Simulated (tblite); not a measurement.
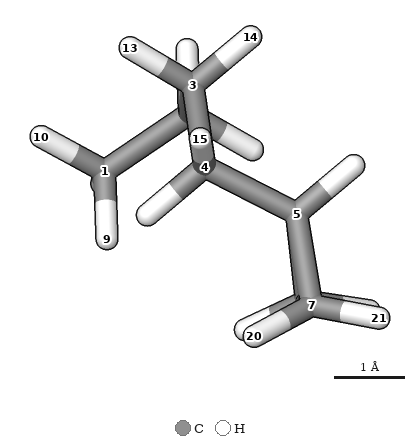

**Figure 1.** The structure as given in the input (stick view, seen at a tilt; atoms are numbered from 1 in the order of the input). Bond lengths as drawn: C–C 1.49 to 1.54 Å and C–H 1.07 to 1.11 Å.

Geometry relaxation, with input and output: C$_{7}$H$_{14}$

- system: C$_{7}$H$_{14}$, SMILES CCCCC1CC1
- method: GFN2-xTB geometry optimisation, gas phase (tblite 0.8.0)

## Input file
```
{"job": {"xc": "GFN2-xTB", "basis": "xTB", "kind": "relax"}, "charge": 0, "multiplicity": 1}
C      2.143600     0.436200    -1.050200
C      1.364300    -0.847300    -0.813300
C      0.943900    -1.039300     0.656400
C     -0.071900     0.004900     1.159100
C     -1.405200    -0.102900     0.492700
C     -1.761500     0.803800    -0.669100
C     -2.412900     1.005500     0.666600
H      2.502400     0.474500    -2.078100
H      1.509600     1.315500    -0.892000
H      2.998200     0.512100    -0.381500
H      0.499300    -0.900100    -1.472900
H      2.013100    -1.696800    -1.075500
H      1.818800    -1.006900     1.305000
H      0.508900    -2.040300     0.757400
H     -0.232500    -0.177200     2.239800
H      0.338900     1.010500     1.100600
H     -1.787600    -1.112400     0.479700
H     -1.037600     1.541600    -0.989500
H     -2.354100     0.392800    -1.464900
H     -2.126800     1.876400     1.255300
H     -3.460100     0.730500     0.773900
```

The first line tells a small driver script what to run in tblite; the rest is the geometry in Å.

Command:
```bash
OMP_NUM_THREADS=1 python <driver script> task.json out
```

## Log
```
step      E/eV     max force
  0    -601.54110    0.999
  1    -601.56645    0.223
  2    -601.57053    0.177
  3    -601.57562    0.197
  4    -601.57800    0.090
  5    -601.57902    0.089
  6    -601.58006    0.085
  7    -601.58068    0.061
  8    -601.58106    0.044
  9    -601.58134    0.042
 10    -601.58161    0.060
 11    -601.58188    0.050
 12    -601.58216    0.045
 13    -601.58248    0.044
 14    -601.58283    0.054
 15    -601.58313    0.050
 16    -601.58338    0.034
 17    -601.58338    0.034
 18    -601.58348    0.030
 19    -601.58372    0.025
 20    -601.58378    0.023
 21    -601.58392    0.018
 22    -601.58398    0.017
 23    -601.58405    0.020
 24    -601.58412    0.018
 25    -601.58420    0.019
 26    -601.58427    0.022
 27    -601.58436    0.023
 28    -601.58448    0.032
 29    -601.58462    0.030
 30    -601.58475    0.023
 31    -601.58486    0.028
 32    -601.58498    0.030
 33    -601.58513    0.035
 34    -601.58529    0.033
 35    -601.58540    0.023
 36    -601.58547    0.018
 37    -601.58554    0.020
 38    -601.58562    0.023
 39    -601.58570    0.017
 40    -601.58577    0.021
 41    -601.58582    0.016
 42    -601.58587    0.017
 43    -601.58591    0.017
 44    -601.58595    0.018
 45    -601.58599    0.019
 46    -601.58603    0.013
 47    -601.58607    0.015
 48    -601.58611    0.016
 49    -601.58615    0.019
 50    -601.58620    0.019
 51    -601.58625    0.019
 52    -601.58630    0.019
 53    -601.58634    0.012
 54    -601.58636    0.012
 55    -601.58638    0.012
 56    -601.58641    0.014
 57    -601.58644    0.012
 58    -601.58646    0.010
 59    -601.58648    0.010
 60    -601.58649    0.010
 61    -601.58651    0.010
 62    -601.58652    0.007
 63    -601.58653    0.007
 64    -601.58654    0.008
 65    -601.58655    0.008
 66    -601.58657    0.011
 67    -601.58659    0.012
 68    -601.58660    0.013
 69    -601.58662    0.013
 70    -601.58664    0.010
 71    -601.58666    0.008
 72    -601.58667    0.007
 73    -601.58668    0.006
 74    -601.58668    0.005
 75    -601.58668    0.004
 76    -601.58669    0.004
```

## Trajectory as extended XYZ (Å, eV, eV/Å), 11 of the 12 frames kept, from step=0 to step=76
```
21
Properties=species:S:1:pos:R:3:forces:R:3 step=0 energy=-601.54110
C     2.1436    0.4362   -1.0502   -0.2200   0.3630  -0.0980
C     1.3643   -0.8473   -0.8133    0.3320  -0.3990   0.3480
C     0.9439   -1.0393    0.6564   -0.2960   0.1920  -0.2650
C    -0.0719    0.0049    1.1591    0.3610  -0.4110   0.7990
C    -1.4052   -0.1029    0.4927   -0.3760   0.7590  -0.5290
C    -1.7615    0.8038   -0.6691    0.1570  -0.2110   0.4760
C    -2.4129    1.0055    0.6666   -0.0660  -0.0710   0.1150
H     2.5024    0.4745   -2.0781    0.0180  -0.0150   0.0480
H     1.5096    1.3155   -0.8920    0.1410  -0.1970  -0.0150
H     2.9982    0.5121   -0.3815   -0.0170  -0.0670   0.0000
H     0.4993   -0.9001   -1.4729   -0.0950   0.1260   0.0960
H     2.0131   -1.6968   -1.0755   -0.0990   0.1350   0.0220
H     1.8188   -1.0069    1.3050    0.1290   0.0590  -0.0750
H     0.5089   -2.0403    0.7574   -0.0360   0.1300   0.0090
H    -0.2325   -0.1772    2.2398    0.1140  -0.0450  -0.2370
H     0.3389    1.0105    1.1006    0.0050   0.0490  -0.2610
H    -1.7876   -1.1124    0.4797   -0.1000  -0.0800  -0.1070
H    -1.0376    1.5416   -0.9895   -0.0380  -0.1340   0.0240
H    -2.3541    0.3928   -1.4649   -0.0910  -0.0240  -0.1640
H    -2.1268    1.8764    1.2553   -0.0770  -0.2740  -0.1780
H    -3.4601    0.7305    0.7739    0.2520   0.1120  -0.0070
21
Properties=species:S:1:pos:R:3:forces:R:3 step=6 energy=-601.58006
C     2.1390    0.4406   -1.0509    0.0170   0.0160   0.0140
C     1.3714   -0.8513   -0.8013   -0.0340   0.0080   0.0000
C     0.9402   -1.0336    0.6554    0.0200  -0.0170   0.0110
C    -0.0660   -0.0035    1.1776    0.0110  -0.0140  -0.0160
C    -1.4068   -0.0915    0.4888   -0.0170  -0.0450  -0.0100
C    -1.7607    0.7972   -0.6636    0.0180   0.0140  -0.0340
C    -2.4154    1.0015    0.6677   -0.0510   0.0520   0.0430
H     2.5025    0.4728   -2.0759   -0.0120  -0.0050   0.0050
H     1.5086    1.3110   -0.8901    0.0010  -0.0030   0.0030
H     2.9949    0.5077   -0.3830    0.0180   0.0110   0.0130
H     0.4955   -0.8843   -1.4496   -0.0500   0.0160   0.0020
H     2.0131   -1.6948   -1.0712   -0.0240   0.0060   0.0060
H     1.8295   -1.0000    1.2888    0.0230   0.0000   0.0170
H     0.4990   -2.0284    0.7596    0.0100  -0.0050   0.0180
H    -0.2183   -0.1917    2.2470    0.0420   0.0300  -0.0430
H     0.3398    1.0034    1.0736   -0.0060   0.0010   0.0050
H    -1.7973   -1.1011    0.4592   -0.0280  -0.0570  -0.0260
H    -1.0374    1.5297   -0.9868    0.0180   0.0080  -0.0060
H    -2.3547    0.3943   -1.4710    0.0210  -0.0110   0.0120
H    -2.1289    1.8659    1.2485    0.0070  -0.0030  -0.0120
H    -3.4568    0.7369    0.7769    0.0170  -0.0010  -0.0010
21
Properties=species:S:1:pos:R:3:forces:R:3 step=13 energy=-601.58248
C     2.1381    0.4410   -1.0460    0.0050   0.0140  -0.0040
C     1.3642   -0.8481   -0.7987   -0.0040  -0.0020  -0.0110
C     0.9436   -1.0353    0.6582    0.0080  -0.0110   0.0100
C    -0.0661   -0.0070    1.1722    0.0080   0.0050   0.0280
C    -1.4091   -0.0987    0.4862    0.0020  -0.0030   0.0030
C    -1.7576    0.7966   -0.6634    0.0210  -0.0170  -0.0260
C    -2.4136    0.9995    0.6673   -0.0180   0.0170   0.0090
H     2.4988    0.4714   -2.0715    0.0000   0.0010  -0.0100
H     1.5108    1.3133   -0.8858   -0.0070   0.0080   0.0080
H     2.9961    0.5096   -0.3805    0.0000  -0.0180   0.0120
H     0.4806   -0.8711   -1.4377   -0.0180   0.0140  -0.0050
H     1.9980   -1.6937   -1.0767   -0.0060  -0.0120  -0.0250
H     1.8347   -0.9983    1.2892    0.0150   0.0230   0.0130
H     0.5077   -2.0313    0.7692   -0.0050  -0.0160  -0.0020
H    -0.2050   -0.1835    2.2430   -0.0350  -0.0010   0.0260
H     0.3346    1.0010    1.0624    0.0070   0.0140  -0.0260
H    -1.8052   -1.1072    0.4463    0.0150  -0.0150   0.0130
H    -1.0315    1.5266   -0.9853    0.0180   0.0120   0.0000
H    -2.3477    0.3922   -1.4713   -0.0160  -0.0030  -0.0230
H    -2.1249    1.8635    1.2461    0.0230   0.0030   0.0170
H    -3.4554    0.7402    0.7761   -0.0160  -0.0140  -0.0070
21
Properties=species:S:1:pos:R:3:forces:R:3 step=20 energy=-601.58378
C     2.1370    0.4412   -1.0439   -0.0020   0.0010  -0.0010
C     1.3585   -0.8463   -0.7982   -0.0010   0.0040  -0.0070
C     0.9458   -1.0363    0.6617   -0.0040   0.0060  -0.0060
C    -0.0663   -0.0080    1.1731   -0.0020   0.0070   0.0050
C    -1.4090   -0.1021    0.4855    0.0080   0.0020  -0.0100
C    -1.7542    0.7944   -0.6651    0.0140  -0.0180  -0.0030
C    -2.4122    0.9985    0.6648    0.0100  -0.0180   0.0080
H     2.4968    0.4725   -2.0701    0.0010   0.0010   0.0010
H     1.5124    1.3154   -0.8815    0.0010   0.0020   0.0070
H     2.9951    0.5049   -0.3777   -0.0010  -0.0150   0.0000
H     0.4702   -0.8604   -1.4316   -0.0080   0.0080   0.0070
H     1.9854   -1.6936   -1.0876   -0.0090  -0.0010  -0.0040
H     1.8386   -0.9921    1.2909   -0.0010   0.0100  -0.0070
H     0.5142   -2.0342    0.7744    0.0000   0.0000   0.0050
H    -0.2081   -0.1767    2.2452   -0.0130  -0.0030   0.0070
H     0.3333    0.9996    1.0530    0.0080   0.0060   0.0040
H    -1.8029   -1.1118    0.4457    0.0060   0.0020   0.0090
H    -1.0261    1.5241   -0.9842    0.0120   0.0020  -0.0030
H    -2.3444    0.3925   -1.4746   -0.0090  -0.0020  -0.0140
H    -2.1188    1.8589    1.2467    0.0050   0.0100   0.0100
H    -3.4542    0.7403    0.7728   -0.0170  -0.0050  -0.0060
21
Properties=species:S:1:pos:R:3:forces:R:3 step=27 energy=-601.58436
C     2.1361    0.4406   -1.0439    0.0040  -0.0040   0.0020
C     1.3526   -0.8442   -0.8002   -0.0050   0.0050   0.0000
C     0.9454   -1.0329    0.6614    0.0070   0.0030   0.0050
C    -0.0654   -0.0050    1.1753   -0.0120  -0.0070  -0.0030
C    -1.4059   -0.1030    0.4848   -0.0090  -0.0030  -0.0050
C    -1.7512    0.7910   -0.6672    0.0110  -0.0020  -0.0020
C    -2.4102    0.9956    0.6624   -0.0060   0.0020   0.0070
H     2.4964    0.4747   -2.0698   -0.0100   0.0010   0.0010
H     1.5161    1.3172   -0.8757    0.0100  -0.0060   0.0010
H     2.9950    0.4943   -0.3780    0.0050   0.0020   0.0010
H     0.4615   -0.8532   -1.4293   -0.0070   0.0050  -0.0010
H     1.9753   -1.6939   -1.0924   -0.0150   0.0060  -0.0060
H     1.8403   -0.9849    1.2861    0.0180  -0.0010   0.0080
H     0.5161   -2.0315    0.7781   -0.0010   0.0030   0.0040
H    -0.2145   -0.1774    2.2462    0.0190   0.0020   0.0020
H     0.3359    1.0029    1.0591   -0.0130  -0.0100   0.0030
H    -1.7969   -1.1137    0.4511   -0.0010  -0.0050  -0.0090
H    -1.0213    1.5192   -0.9853    0.0100   0.0100  -0.0070
H    -2.3433    0.3928   -1.4775    0.0050  -0.0130   0.0000
H    -2.1185    1.8547    1.2468    0.0060   0.0220   0.0030
H    -3.4524    0.7376    0.7675   -0.0190  -0.0100  -0.0010
21
Properties=species:S:1:pos:R:3:forces:R:3 step=41 energy=-601.58582
C     2.1391    0.4367   -1.0427    0.0070   0.0060  -0.0010
C     1.3314   -0.8328   -0.8012    0.0070   0.0040  -0.0030
C     0.9499   -1.0253    0.6666   -0.0010   0.0030  -0.0040
C    -0.0664   -0.0055    1.1858   -0.0040  -0.0010   0.0050
C    -1.4035   -0.1074    0.4891    0.0010  -0.0010   0.0020
C    -1.7379    0.7809   -0.6704   -0.0110   0.0120   0.0010
C    -2.4113    0.9907    0.6521   -0.0030  -0.0020   0.0020
H     2.4822    0.4787   -2.0740   -0.0120  -0.0010  -0.0090
H     1.5414    1.3234   -0.8502    0.0070   0.0090   0.0020
H     3.0106    0.4629   -0.3918    0.0100  -0.0010   0.0010
H     0.4272   -0.8117   -1.4111    0.0080  -0.0100  -0.0020
H     1.9276   -1.6923   -1.1175   -0.0060  -0.0050  -0.0020
H     1.8539   -0.9652    1.2779   -0.0060  -0.0060   0.0040
H     0.5318   -2.0273    0.7933    0.0010   0.0030  -0.0010
H    -0.2124   -0.1820    2.2559   -0.0040  -0.0030   0.0090
H     0.3281    1.0053    1.0733   -0.0010  -0.0020  -0.0010
H    -1.7922   -1.1192    0.4508    0.0020   0.0030   0.0100
H    -1.0083    1.5119   -0.9847   -0.0010  -0.0100  -0.0030
H    -2.3196    0.3735   -1.4841    0.0040   0.0090   0.0020
H    -2.1258    1.8544    1.2344   -0.0050  -0.0060  -0.0100
H    -3.4547    0.7311    0.7482    0.0060  -0.0020  -0.0010
21
Properties=species:S:1:pos:R:3:forces:R:3 step=48 energy=-601.58611
C     2.1426    0.4371   -1.0440    0.0010   0.0010  -0.0010
C     1.3299   -0.8292   -0.8002   -0.0010   0.0010  -0.0020
C     0.9499   -1.0238    0.6681    0.0020  -0.0020  -0.0050
C    -0.0681   -0.0060    1.1893    0.0110  -0.0030   0.0000
C    -1.4046   -0.1076    0.4918    0.0040  -0.0010  -0.0040
C    -1.7364    0.7783   -0.6704   -0.0080   0.0080   0.0000
C    -2.4137    0.9899    0.6494    0.0040  -0.0020   0.0050
H     2.4728    0.4803   -2.0795    0.0010   0.0000  -0.0020
H     1.5539    1.3280   -0.8426   -0.0030  -0.0030   0.0070
H     3.0212    0.4562   -0.4021    0.0070  -0.0070  -0.0080
H     0.4245   -0.8048   -1.4079   -0.0030   0.0030   0.0000
H     1.9192   -1.6918   -1.1216    0.0100   0.0050   0.0110
H     1.8536   -0.9642    1.2802   -0.0060   0.0010  -0.0050
H     0.5347   -2.0273    0.7928   -0.0080   0.0060   0.0020
H    -0.2152   -0.1841    2.2592    0.0040   0.0010   0.0010
H     0.3275    1.0043    1.0770   -0.0070   0.0050   0.0060
H    -1.7931   -1.1192    0.4573   -0.0060  -0.0070  -0.0030
H    -1.0059    1.5086   -0.9833    0.0100   0.0010   0.0000
H    -2.3143    0.3722   -1.4870   -0.0090  -0.0100  -0.0020
H    -2.1311    1.8558    1.2290   -0.0030   0.0040   0.0030
H    -3.4565    0.7280    0.7442    0.0000   0.0010  -0.0030
21
Properties=species:S:1:pos:R:3:forces:R:3 step=55 energy=-601.58638
C     2.1467    0.4370   -1.0460    0.0000  -0.0030   0.0010
C     1.3291   -0.8256   -0.7998    0.0000  -0.0040   0.0030
C     0.9490   -1.0210    0.6684    0.0020   0.0000   0.0000
C    -0.0697   -0.0055    1.1920    0.0090   0.0010   0.0030
C    -1.4055   -0.1083    0.4936   -0.0010   0.0030   0.0070
C    -1.7356    0.7760   -0.6707    0.0020  -0.0050   0.0020
C    -2.4149    0.9895    0.6476   -0.0040   0.0010  -0.0010
H     2.4628    0.4835   -2.0859   -0.0030   0.0070   0.0000
H     1.5665    1.3303   -0.8302    0.0030  -0.0030   0.0050
H     3.0351    0.4452   -0.4176    0.0000  -0.0020   0.0000
H     0.4229   -0.7980   -1.4063    0.0060  -0.0030  -0.0040
H     1.9171   -1.6894   -1.1200   -0.0020  -0.0030  -0.0030
H     1.8527   -0.9635    1.2804   -0.0030   0.0030  -0.0020
H     0.5319   -2.0240    0.7920    0.0020   0.0040  -0.0030
H    -0.2153   -0.1870    2.2616   -0.0050   0.0000  -0.0010
H     0.3227    1.0065    1.0840    0.0010   0.0050  -0.0040
H    -1.7950   -1.1197    0.4614   -0.0010  -0.0040  -0.0040
H    -1.0018    1.5033   -0.9828    0.0000   0.0070  -0.0040
H    -2.3129    0.3687   -1.4870   -0.0030  -0.0070  -0.0040
H    -2.1376    1.8578    1.2260    0.0090  -0.0010   0.0060
H    -3.4572    0.7250    0.7390   -0.0120   0.0030   0.0000
21
Properties=species:S:1:pos:R:3:forces:R:3 step=62 energy=-601.58652
C     2.1493    0.4360   -1.0463    0.0010   0.0010   0.0010
C     1.3293   -0.8249   -0.8002    0.0000   0.0010   0.0020
C     0.9488   -1.0187    0.6682   -0.0040   0.0010   0.0010
C    -0.0704   -0.0040    1.1935   -0.0040  -0.0020  -0.0040
C    -1.4066   -0.1084    0.4951    0.0000   0.0010  -0.0030
C    -1.7357    0.7744   -0.6706    0.0030  -0.0060   0.0000
C    -2.4167    0.9892    0.6467    0.0020   0.0000   0.0000
H     2.4554    0.4892   -2.0888    0.0000   0.0020   0.0000
H     1.5747    1.3298   -0.8186   -0.0020   0.0000   0.0050
H     3.0436    0.4370   -0.4263    0.0020  -0.0030   0.0010
H     0.4238   -0.7958   -1.4077    0.0010  -0.0010   0.0020
H     1.9152   -1.6904   -1.1201    0.0000   0.0020   0.0000
H     1.8524   -0.9608    1.2803   -0.0020  -0.0010  -0.0030
H     0.5312   -2.0214    0.7910    0.0040   0.0000   0.0050
H    -0.2164   -0.1877    2.2628    0.0030   0.0040  -0.0050
H     0.3201    1.0091    1.0864   -0.0010  -0.0070  -0.0020
H    -1.7950   -1.1204    0.4623    0.0030   0.0030   0.0000
H    -1.0024    1.5019   -0.9839   -0.0040   0.0000  -0.0010
H    -2.3113    0.3633   -1.4865   -0.0030   0.0050   0.0000
H    -2.1379    1.8566    1.2259    0.0010   0.0030  -0.0010
H    -3.4600    0.7271    0.7364    0.0010  -0.0020   0.0040
21
Properties=species:S:1:pos:R:3:forces:R:3 step=69 energy=-601.58662
C     2.1512    0.4355   -1.0444   -0.0010  -0.0010   0.0010
C     1.3293   -0.8246   -0.8002    0.0000  -0.0040   0.0000
C     0.9484   -1.0183    0.6679    0.0020   0.0020   0.0060
C    -0.0712   -0.0040    1.1921   -0.0070   0.0050  -0.0030
C    -1.4075   -0.1091    0.4946    0.0020   0.0010  -0.0100
C    -1.7373    0.7728   -0.6719   -0.0040   0.0020   0.0000
C    -2.4169    0.9892    0.6461    0.0000  -0.0030   0.0030
H     2.4488    0.4958   -2.0891   -0.0020   0.0000   0.0020
H     1.5807    1.3287   -0.8047    0.0030   0.0020   0.0010
H     3.0508    0.4287   -0.4320   -0.0020   0.0010   0.0010
H     0.4242   -0.7946   -1.4081   -0.0030   0.0030   0.0000
H     1.9142   -1.6904   -1.1201    0.0040  -0.0040  -0.0050
H     1.8517   -0.9576    1.2795    0.0110  -0.0010   0.0060
H     0.5334   -2.0216    0.7937   -0.0020  -0.0010  -0.0050
H    -0.2164   -0.1856    2.2618    0.0000  -0.0010  -0.0010
H     0.3186    1.0089    1.0836    0.0030   0.0010  -0.0030
H    -1.7948   -1.1217    0.4625   -0.0040   0.0090   0.0000
H    -1.0055    1.5015   -0.9864   -0.0010  -0.0080   0.0020
H    -2.3141    0.3622   -1.4874   -0.0010   0.0010   0.0060
H    -2.1366    1.8574    1.2236    0.0000  -0.0020  -0.0020
H    -3.4600    0.7276    0.7387    0.0010  -0.0010  -0.0010
21
Properties=species:S:1:pos:R:3:forces:R:3 step=76 energy=-601.58669
C     2.1524    0.4349   -1.0429    0.0020   0.0010   0.0000
C     1.3300   -0.8250   -0.7998    0.0010   0.0010  -0.0010
C     0.9495   -1.0181    0.6685   -0.0010   0.0000   0.0000
C    -0.0713   -0.0037    1.1904   -0.0020   0.0020   0.0000
C    -1.4077   -0.1091    0.4931   -0.0020  -0.0010   0.0000
C    -1.7394    0.7723   -0.6728   -0.0010   0.0010  -0.0010
C    -2.4170    0.9889    0.6461    0.0000   0.0010  -0.0010
H     2.4440    0.4996   -2.0888    0.0010   0.0000   0.0000
H     1.5852    1.3283   -0.7956    0.0000  -0.0010  -0.0010
H     3.0551    0.4238   -0.4352    0.0020   0.0010   0.0000
H     0.4244   -0.7933   -1.4070   -0.0010   0.0010   0.0010
H     1.9143   -1.6908   -1.1212   -0.0010   0.0000  -0.0010
H     1.8529   -0.9564    1.2803    0.0000  -0.0020   0.0010
H     0.5346   -2.0214    0.7942    0.0000  -0.0030   0.0000
H    -0.2171   -0.1840    2.2602    0.0000   0.0000   0.0020
H     0.3185    1.0091    1.0808    0.0020   0.0030  -0.0010
H    -1.7965   -1.1209    0.4623    0.0010  -0.0030   0.0000
H    -1.0072    1.5000   -0.9881   -0.0010  -0.0010  -0.0030
H    -2.3175    0.3616   -1.4872    0.0000   0.0000   0.0020
H    -2.1359    1.8577    1.2223    0.0000  -0.0010   0.0020
H    -3.4600    0.7272    0.7403    0.0020   0.0000  -0.0010
```

## Results in brief

```json
{"quantity": "outcome", "value": "converged"}
{"quantity": "total energy", "value": "−601.5867 eV"}
{"quantity": "hardware", "value": "1 CPU thread, shared host"}
{"quantity": "peak memory", "value": "0.18 GiB"}
```

Time and hardware: the GFN2-xTB geometry optimisation behind this (21 atoms in its input) took 0.42 s on one thread of Arm Neoverse V1. The machine was shared with other jobs, which can slow a run.
